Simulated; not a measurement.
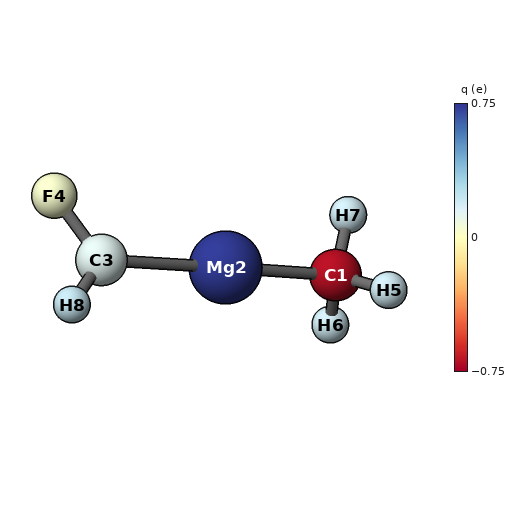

Atoms are coloured by their Mulliken charges. Charge +1, singlet. The geometry was computed by an optimisation with PBE0-D4/def2-TZVP. No frequency run is at hand to confirm it as a minimum. Level of theory: RKS PBE0-D4/def2-TZVP.

Give the Mulliken charges atom by atom.

| atom | value (e) |
| --- | --- |
| C1 | −0.69 |
| Mg2 | 0.73 |
| C3 | 0.13 |
| F4 | 0.04 |
| H5 | 0.19 |
| H6 | 0.19 |
| H7 | 0.19 |
| H8 | 0.22 |

Mulliken values depend strongly on the basis set and can even reverse the polarity of a bond.

Run time: the PBE0-D4/def2-TZVP relaxation behind this (8 atoms in its input) took 32 s on 2 threads of Arm Neoverse V2. The host was shared, and the program was a development build.
